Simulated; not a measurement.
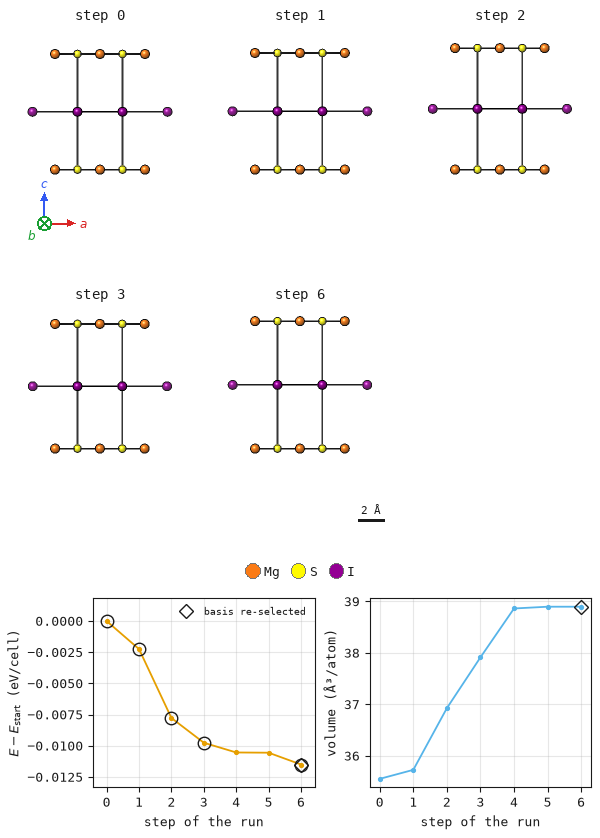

Frames of a relaxation of crystalline MgSI (a generated structure, set up in P4/mmm), marked on the history of the run. A ball-and-stick model of the cell of the calculation, seen along the b axis.

The calculation used DFT PBE, scalar-relativistic, plane waves, PAW. Settings: plane-wave cutoff 420 eV; k-point mesh 14 × 14 × 6; occupations gaussian; smearing width 0.1 eV; no spin polarisation; cell and atoms relaxed; force threshold 0.01 eV/Å; at most 80 steps.

> What happens along the run?

After 5 accepted moves (6 points after the start) the energy has fallen by 11.5 meV per cell of the calculation. All forces vanish by symmetry, so only the cell relaxes. Pressure: −0.12 GPa at the start and 0.02 GPa at the end. At 1 point the geometry stayed and the basis and grid were re-selected for the new cell (energy shift of 0.9 meV per cell of the calculation at most each time). The atoms keep their places relative to the cell (all moves are under 0.005 Å). The volume changes by +9.4 %, with a = b 3.462 → 3.450 Å (−0.4 %), c 8.897 → 9.804 Å (+10.2 %). Near-neighbour distances that change, for instance: I–I 3.462 → 3.450 Å, Mg–S 2.448 → 2.439 Å. The space group stays P4/mmm (No. 123). Energy changes below include the shifts from bases selected anew. From step 0 to 1: volume +0.5 %, energy −2.2 meV per cell of the calculation. From step 1 to 2: volume +3.4 %, energy −5.5 meV per cell of the calculation. From step 2 to 3: volume +2.7 %, energy −2.0 meV per cell of the calculation. From step 3 to 6: volume +2.6 %, energy −1.7 meV per cell of the calculation.

```
step  E − E(0), meV/atom  pressure, GPa  volume, Å³/atom                      note
   0                0.00          -0.12           35.553                          
   1               -0.75           0.01           35.728                          
   2               -2.59           0.26           36.927                          
   3               -3.25           0.20           37.914                          
   4               -3.51           0.04           38.863                          
   5               -3.52           0.01           38.898                          
   6               -3.83           0.02           38.898  same geometry, new basis
```

Cost: the PBE cell relaxation behind this (3 atoms in its input) took 2.1 min (wall time) on one thread of Intel Xeon Platinum 8259CL (Skylake/Cascade Lake), with a peak memory of 0.64 GiB. Command: `dft run input.yaml --threads 1 --pin off --max-ram 2048MiB --backend cpu --events-out ev --progress --plain --runs-dir out`. The host was shared with other jobs. The program was a development build.
